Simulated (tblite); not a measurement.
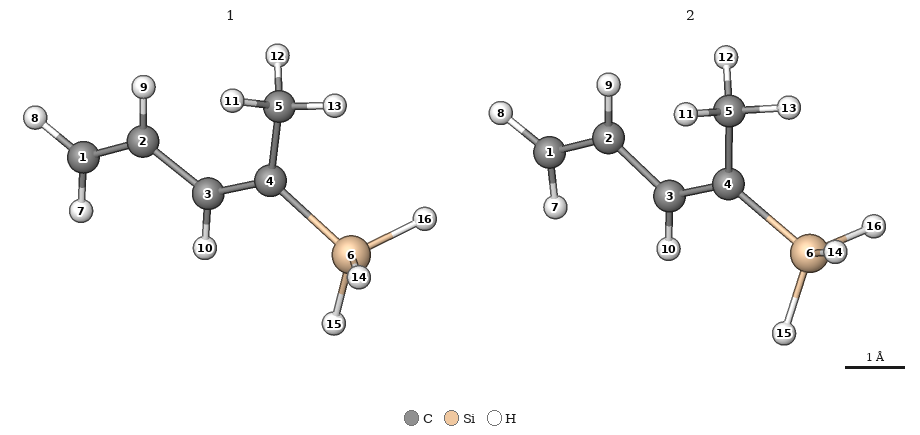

Two geometries of C₅H₁₀Si, drawn at one scale. One is the start of a relaxation, the other its converged end. Style: ball-and-stick. Shown at a tilt.

Level of theory: tblite 0.8.0, GFN2-xTB geometry optimisation, gas phase. 

Question: Which one is relaxed?

Answer: Structure 1 is the relaxed one. Over 94 geometry steps the energy falls by 8.91 kcal/mol. The largest move after the best rigid fit is that of H14, 0.52 Å. Largest moves by element: H 0.52 Å, C 0.19 Å, Si 0.05 Å. Among the contacts that change: C4–Si6 1.836 → 1.884 Å, C5–H13 1.130 → 1.088 Å, C5–H12 1.111 → 1.090 Å, C3–C4 1.322 → 1.343 Å. Among the angles between lasting bonds that change: C2–C3–C4 118.2° → 126.2°, C2–C1–H7 114.2° → 121.5°, C2–C3–H10 122.3° → 115.0°. Among other motions, groups turn about C4–Si6 by about 25°.

The GFN2-xTB geometry optimisation behind this (16 atoms in its input) needed 0.41 s of wall time on one thread of Arm Neoverse V2, with a peak memory of 0.18 GiB. The host was shared with other jobs, which can slow a run.
